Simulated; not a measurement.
System: Cu3Ni2Sn2O (defect cell), 8 atoms in the cell, cell charge −2 e.

```xyz
8
Lattice="-2.9603 -0.0429 2.9757 2.9693 -0.0057 2.9848 0.0372 6.0279 -0.0486" Properties=species:S:1:pos:R:3 pbc="T T T"
Sn    0.0142    0.0461    5.9533
Sn    0.1173    2.8881    3.1253
Ni    0.1503    3.0595    5.6729
Ni    0.3915    0.3273    2.7633
Cu    1.5831    1.5067    1.6032
Cu    1.4156    4.5177    4.3967
Cu    1.4341    4.8230    1.5879
O     1.6134    1.4425    4.1057
```

Computed with an electronic-structure code: DFT with r2SCAN, PAW plane waves, no spin polarisation, 4×4×3 k mesh, 500 eV cutoff, Fermi-Dirac smearing of 0.1 eV.

Predict the main features of the density of states.

It is a metal. The density of states at the Fermi level is about 3.7 per eV and cell (mean within 0.25 eV), or 0.47 per atom. By projected weight, the states within 0.3 eV of the Fermi level are Ni (40 %), Sn (35 %), Cu (15 %) and O (10 %). The tallest peak in the window is at −4.2 eV; by projected weight it is Cu (85 %).

The run has no spin polarisation, so a magnetic state may lie lower. The atoms aren't at rest in this cell (largest force 5.4 eV/Å), so the relaxed material can differ. The cell carries a charge of -2 e on a uniform background.

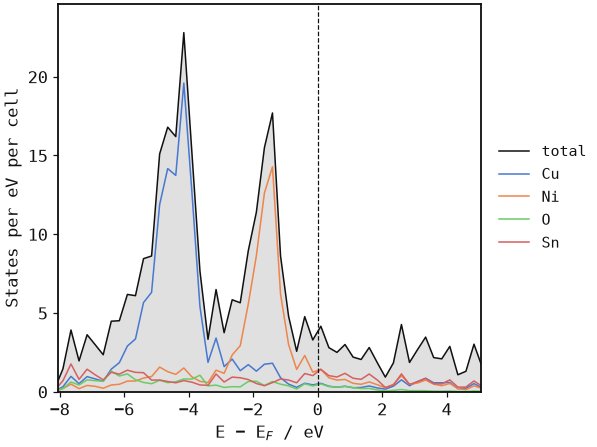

Density of states. Energies are counted from the Fermi level. The partial curves are projected on Löwdin-orthogonalised atomic shells.

Timing: the run behind this (8 atoms in its input) took 37 s on 2 threads (processor not recorded). The program was a development build.
